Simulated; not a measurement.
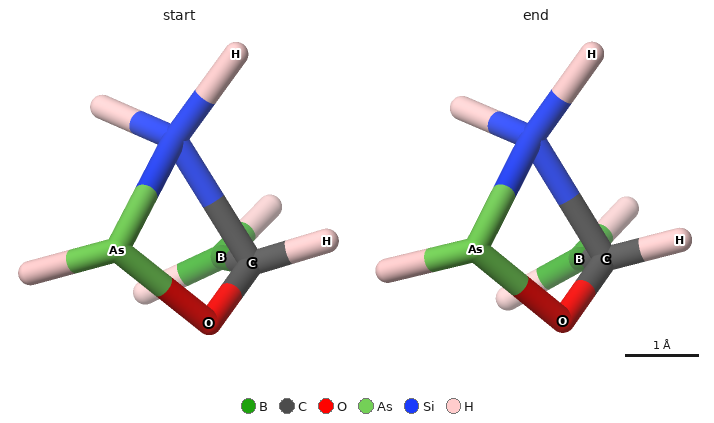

The structure of CH₆AsBOSi before (left) and after (right) a relaxation, at one scale.

The picture is a stick view, seen from a free direction.

The start comes from PBE-D4/def2-SVP.

All numbers below come from an electronic-structure code, RKS PBE0-D4/def2-TZVP. (force threshold 0.005 eV/Å; at most 150 steps)

What changed between the two?

Over 9 geometry steps the energy falls by 0.065 eV. The largest force component goes from 0.75 to 0.0042 eV/Å. An H atom moves most after the best rigid fit: 0.13 Å. Largest moves by element: H 0.13 Å, C 0.08 Å, O 0.07 Å, Si 0.06 Å, B 0.05 Å, As 0.02 Å. Among the contacts that change: C–Si 2.044 → 1.985 Å, As–O 1.866 → 1.827 Å, As–Si 2.421 → 2.382 Å, As–H 1.559 → 1.538 Å. Among the angles between lasting bonds that change: B–C–Si 83.9° → 90.5°, C–Si–H 121.9° → 118.1°.

Run time: the PBE0-D4/def2-TZVP relaxation behind this (11 atoms in its input) took 29 s on 4 threads of Intel Xeon Platinum 8581C. The host was shared, and the program was a development build.
